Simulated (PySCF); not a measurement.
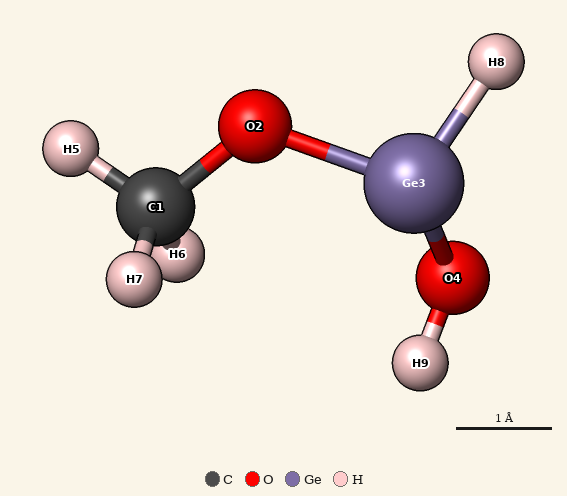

Figure 1. The input geometry (ball-and-stick view, seen at a tilt; atoms are numbered from 1 in the order of the input). Sticks mark near contacts.

Property calculation, with input and output: CH$_{5}$GeO$_{2}$

System: CH$_{5}$GeO$_{2}$, multiplicity 2, SMILES C[O][GeH][OH].
Method: B3LYP/STO-3G, UKS (PySCF 2.14.0).

The geometry comes from this level: PBE0-D4/def2-TZVP.

## Input file (input.py)
```python
# C[O][GeH][OH]
from pyscf import gto, dft

mol = gto.M(
    atom='''
C    0.368100   0.874000  -0.998600
O    0.377300  -0.525000  -0.853600
Ge   0.269200  -1.292700   0.751700
O   -1.012900  -0.491600   1.705600
H    0.324100   1.100300  -2.066400
H   -0.503000   1.331400  -0.514700
H    1.277400   1.334300  -0.592400
H   -0.271900  -2.715100   0.447500
H   -0.739900   0.338100   2.103700
''',
    max_memory=1860,
    verbose=3,
    basis='sto-3g',
    spin=1,
)

mf = dft.UKS(mol)
mf.xc = 'b3lyp'
mf.grids.level = 4
mf.conv_tol = 1e-10
mf.kernel()
if not mf.converged:
    mf = mf.newton().run(mf.mo_coeff, mf.mo_occ)

e_final = mf.e_tot
print('E = %.10f Eh' % e_final)
dip = mf.dip_moment()
pop, q = mf.mulliken_pop()
quad = mf.quad_moment()
```

Run as:
```bash
OMP_NUM_THREADS=1 python input.py
```

## What the program printed
```
WARN: HOMO -0.404467639542565 >= LUMO -0.404467639542578

converged SCF energy = -2241.98205691568  <S^2> = 0.7527663  2S+1 = 2.0027644
E = -2241.9820569157 Eh
Dipole moment(X, Y, Z, Debye):  0.50556,  1.74097,  0.50490
 ** Mulliken pop       alpha | beta **
pop of  0 C 1s        0.99504 | 0.99506
pop of  0 C 2s        0.59553 | 0.59856
pop of  0 C 2px       0.52432 | 0.52729
pop of  0 C 2py       0.41098 | 0.41842
pop of  0 C 2pz       0.53190 | 0.53391
pop of  1 O 1s        0.99878 | 0.99877
pop of  1 O 2s        0.92346 | 0.91963
pop of  1 O 2px       0.94904 | 0.81533
pop of  1 O 2py       0.59991 | 0.59345
pop of  1 O 2pz       0.79333 | 0.70441
pop of  2 Ge 1s        0.99999 | 0.99999
pop of  2 Ge 2s        0.99964 | 0.99945
pop of  2 Ge 3s        0.99887 | 0.99821
pop of  2 Ge 4s        0.79869 | 0.65007
pop of  2 Ge 2px       0.99983 | 0.99974
pop of  2 Ge 2py       0.99976 | 0.99976
pop of  2 Ge 2pz       0.99976 | 0.99974
pop of  2 Ge 3px       0.99140 | 0.98594
pop of  2 Ge 3py       0.98748 | 0.98767
pop of  2 Ge 3pz       0.98754 | 0.98655
pop of  2 Ge 4px       0.56382 | 0.28231
pop of  2 Ge 4py       0.39402 | 0.39847
pop of  2 Ge 4pz       0.35667 | 0.30104
pop of  2 Ge 3dxy      0.98640 | 0.98559
pop of  2 Ge 3dyz      0.98410 | 0.98495
pop of  2 Ge 3dz^2     0.98748 | 0.98717
pop of  2 Ge 3dxz      0.99023 | 0.96826
pop of  2 Ge 3dx2-y2    0.98992 | 0.98183
pop of  3 O 1s        0.99879 | 0.99881
pop of  3 O 2s        0.92798 | 0.92727
pop of  3 O 2px       0.84146 | 0.67261
pop of  3 O 2py       0.67982 | 0.66439
pop of  3 O 2pz       0.83399 | 0.82857
pop of  4 H 1s        0.45881 | 0.45567
pop of  5 H 1s        0.46673 | 0.46469
pop of  6 H 1s        0.46832 | 0.45740
pop of  7 H 1s        0.58654 | 0.52060
pop of  8 H 1s        0.39966 | 0.40844
In total            30.00000 | 29.00000
 ** Mulliken atomic charges   ( Nelec_alpha | Nelec_beta ) **
charge of  0C =     -0.13101  (     3.05776      3.07324 )
charge of  1O =     -0.29612  (     4.26452      4.03159 )
charge of  2Ge =      0.48766  (    16.01561     15.49672 )
charge of  3O =     -0.37368  (     4.28204      4.09164 )
charge of  4H =      0.08553  (     0.45881      0.45567 )
charge of  5H =      0.06859  (     0.46673      0.46469 )
charge of  6H =      0.07428  (     0.46832      0.45740 )
charge of  7H =     -0.10715  (     0.58654      0.52060 )
charge of  8H =      0.19189  (     0.39966      0.40844 )
Traceless quadrupole moment (Debye*A):
```

## Results in brief

| quantity | value |
| --- | --- |
| outcome | converged |
| total energy | −2241.982057 hartree |
| basis functions | 38 |
| ⟨S²⟩ | 0.753 |
| dipole moment | 1.88 D |
| hardware | 1 thread of Arm Neoverse V1, 24 GiB of memory available, shared host |
| wall time | 14 s |
| peak memory | 0.29 GiB |
